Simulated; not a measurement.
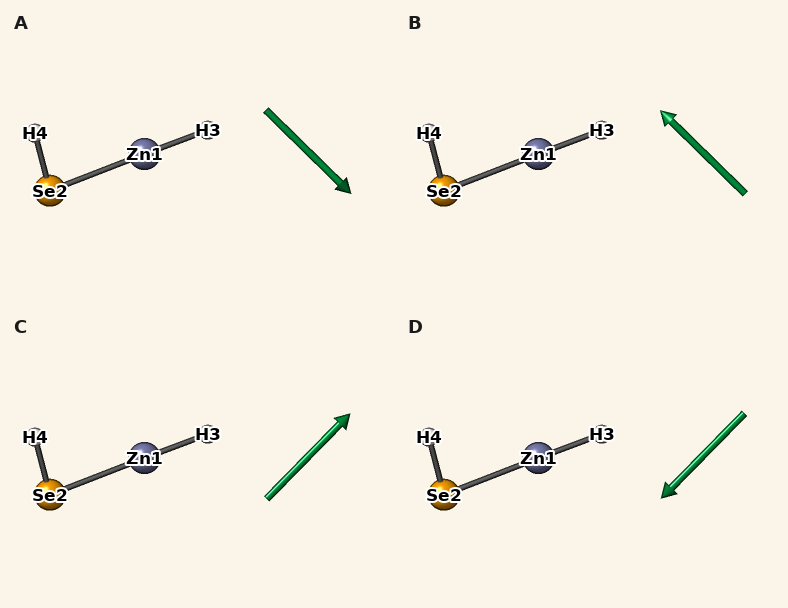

The same molecule four times, each with an arrow. The computed structure is the end point of a PBE0-D4/def2-TZVP optimisation. No frequency run is at hand to confirm it as a minimum. Level of theory: RKS PBE0-D4/def2-TZVP.

> Which arrow points along the dipole moment, from the negative to the positive end?

C. The dipole moment is 1.00 D; it points from the side of Se2 to the side of H3 (the outermost atoms at the two ends).

The PBE0-D4/def2-TZVP relaxation behind this (4 atoms in its input) took 17 s (wall time) on 2 threads of Arm Neoverse V2. The host was shared, so the time is rough. The program was a development build.
